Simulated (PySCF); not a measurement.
Run report: C₃H₅NOSSi, NMR shielding calculation

System: C₃H₅NOSSi.
Method: GIAO BLYP/pcSseg-1 NMR shielding, non-relativistic, gas phase (PySCF 2.14.0).

Some settings of this run were made unusual or wrong on purpose. The geometry comes from this level: GFN2-xTB. Figures and captions count atoms from 1; the log counts them from 0 in places.

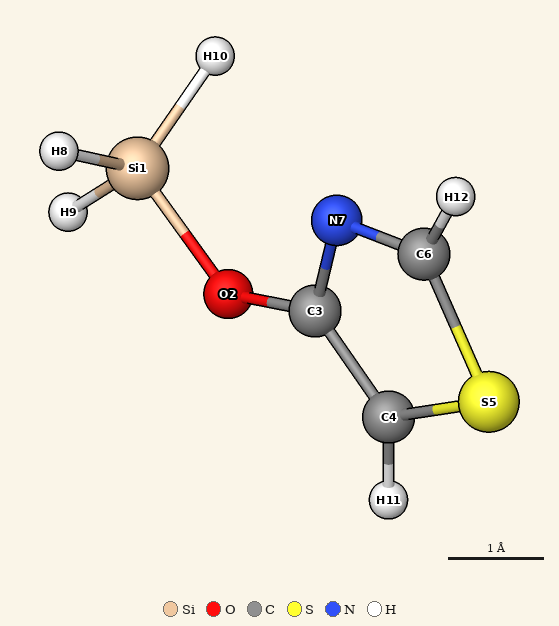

Fig. 1: The input geometry (ball-and-stick view, seen at an oblique angle; atoms are numbered from 1 in the order of the input). Bond lengths as drawn: C–C 1.37 Å, C–H 1.07 Å, C–N 1.28 to 1.36 Å, C–O 1.32 Å, C–S 1.72 to 1.73 Å, H–Si 1.46 Å and O–Si 1.65 Å.

**Input**
```
{"job": {"kind": "nmr", "xc": "BLYP", "basis": "pcSseg-1", "pop": true, "scf": {"conv": 0.001, "max_cycle": 72}}, "charge": 0, "multiplicity": 1}
Si    -2.224718     0.285455    -0.155854
O     -0.964892    -0.769970    -0.072745
C      0.308884    -0.448247     0.096678
C      1.331881    -1.352272     0.167046
S      2.824518    -0.532594     0.391485
C      1.956183     0.961252     0.373524
N      0.686907     0.851673     0.215886
H     -2.326496     1.046036     1.086835
H     -3.276272    -0.705945    -0.332647
H     -2.055053     1.183290    -1.295159
H      1.278364    -2.418216     0.100081
H      2.461892     1.898852     0.487103
```

The first line tells a small driver script what to run in PySCF; the rest is the geometry in Å.

Command:
```bash
OMP_NUM_THREADS=1 python <driver script> task.json out
```

**What the program printed**
```
final grid: 106360 points
cycle   1  E = -934.7441351289  dE =  1.200e+00  |g| = 8.440e-01  |ddm| = 3.535e+00
cycle   2  E = -934.1925603662  dE =  5.516e-01  |g| = 1.813e+00  |ddm| = 2.421e+00
cycle   3  E = -934.8507638978  dE = -6.582e-01  |g| = 3.089e-01  |ddm| = 2.068e+00
cycle   4  E = -934.8702731591  dE = -1.951e-02  |g| = 1.545e-01  |ddm| = 4.280e-01
cycle   5  E = -934.8752356733  dE = -4.963e-03  |g| = 6.716e-02  |ddm| = 1.883e-01
cycle   6  E = -934.8762360335  dE = -1.000e-03  |g| = 2.589e-02  |ddm| = 8.856e-02
cycle   7  E = -934.8764043402  dE = -1.683e-04  |g| = 7.188e-03  |ddm| = 2.972e-02
converged SCF energy = -934.8764043402

GIAO shielding tensors (ppm)
atom      isotropic    diamagn.    paramagn.     s11        s22        s33       span
  0 Si     368.586     880.286    -511.699    333.455    337.043    435.260    101.805
  1 O      231.514     396.562    -165.048    140.091    247.869    306.582    166.491
  2 C       11.701     250.197    -238.496    -44.646     28.218     51.530     96.176
  3 C       77.814     257.227    -179.413     16.301     78.607    138.533    122.232
  4 S      193.358    1056.581    -863.223    -24.798    297.465    307.407    332.205
  5 C       28.516     255.109    -226.593    -48.722     25.814    108.456    157.178
  6 N      -73.445     333.454    -406.899   -324.596    -95.671    199.933    524.529
  7 H       26.542      29.639      -3.097     23.561     24.809     31.256      7.694
  8 H       26.914      29.425      -2.511     22.964     25.990     31.787      8.822
  9 H       26.541      29.769      -3.228     23.562     24.792     31.270      7.708
 10 H       25.863      31.638      -5.775     22.265     27.057     28.267      6.002
 11 H       23.985      30.169      -6.185     20.803     23.252     27.899      7.096
```

**What the run reported**

| quantity | value |
| --- | --- |
| outcome | converged |
| total energy | −934.876404 hartree |
| HOMO | −5.43 eV |
| LUMO | −1.58 eV |
| dipole moment | 0.74 D |
| isotropic shielding, Si | 368.6 ppm |
| isotropic shielding, O | 231.5 ppm |
| isotropic shielding, C | 11.7 to 77.8 ppm |
| isotropic shielding, S | 193.4 ppm |
| isotropic shielding, N | −73.4 ppm |
| hardware | 1 CPU thread, shared host |
| wall time | 19 s |
| peak memory | 0.66 GiB |

Some settings of this run were drawn to be unusual or wrong. It converged; results that depend on the unusual settings are not reference values.

Hardware: one thread of Arm Neoverse V1. The machine was shared with other jobs.
